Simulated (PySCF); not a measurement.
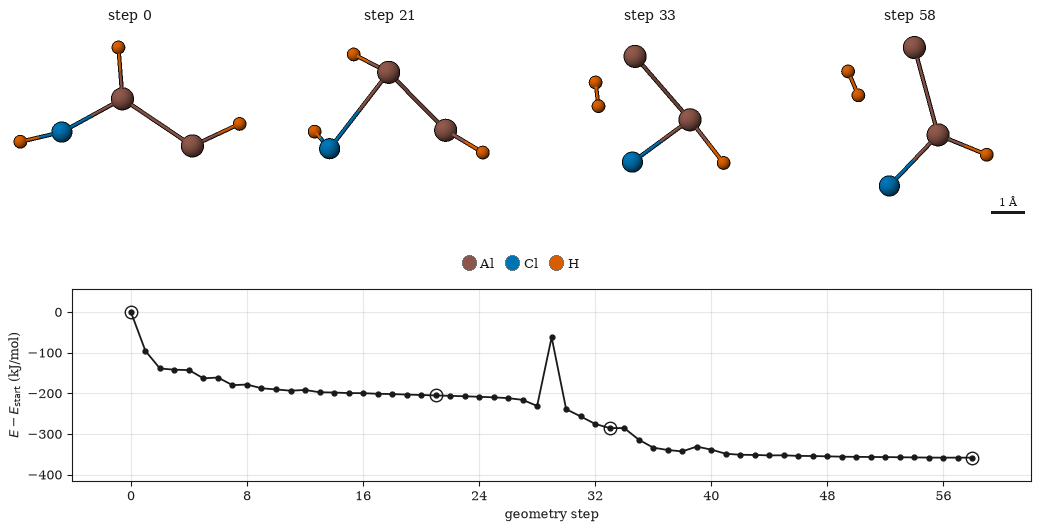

Frames of a relaxation of Al₂H₃Cl, marked on the history of the run. Style: ball-and-stick. Shown face on.

Computed with PySCF, RKS PBE-D4/def2-SVP, density fitting. 

**Describe the path.**

The atom that moves furthest after the best rigid fit is an H atom (2.27 Å). Largest moves by element: H 2.27 Å, Cl 2.22 Å, Al 1.62 Å. Near-neighbour distances that change, for instance: H–H 4.163 → 0.805 Å, Al–Cl 2.114 → 4.326 Å, Al–Cl 4.032 → 2.162 Å, Cl–H 1.330 → 2.974 Å. New bonds form, among them: Al–Cl (4.03 → 2.16 Å), H–H (4.16 → 0.80 Å). Bonds break, among them: Al–Cl (2.11 → 4.33 Å), Al–H (1.59 → 2.16 Å), Cl–H (1.33 → 2.97 Å). Bond angles that change, for instance: Al–Al–H 121.0° → 127.9°. The energy falls by 358.2 kJ/mol in 58 geometry steps. From step 0 to 21: an H atom moves most (1.13 Å), energy −205.1 kJ/mol. From step 21 to 33: Cl and H atoms move most (1.26 Å), energy −80.2 kJ/mol. From step 33 to 58: the Cl atom moves most (0.84 Å), energy −72.8 kJ/mol.

| step | E − E(0), kJ/mol |
| --- | --- |
| 0 | 0.00 |
| 1 | -95.66 |
| 2 | -138.79 |
| 3 | -141.84 |
| 4 | -142.68 |
| 5 | -163.08 |
| 6 | -161.07 |
| 7 | -179.79 |
| 8 | -178.30 |
| 9 | -187.46 |
| 10 | -190.33 |
| 13 | -197.23 |
| 15 | -199.27 |
| 18 | -201.77 |
| 20 | -203.96 |
| 23 | -207.14 |
| 25 | -209.74 |
| 28 | -230.92 |
| 30 | -238.89 |
| 33 | -285.38 |
| 35 | -313.69 |
| 38 | -342.73 |
| 40 | -338.33 |
| 43 | -351.50 |
| 45 | -352.34 |
| 48 | -354.89 |
| 50 | -356.22 |
| 53 | -357.13 |
| 55 | -357.97 |
| 58 | -358.16 |

The PySCF run behind this (6 atoms in its input) took 2.1 min of wall time on 2 threads of AMD EPYC 9R45. The host was shared with other jobs.
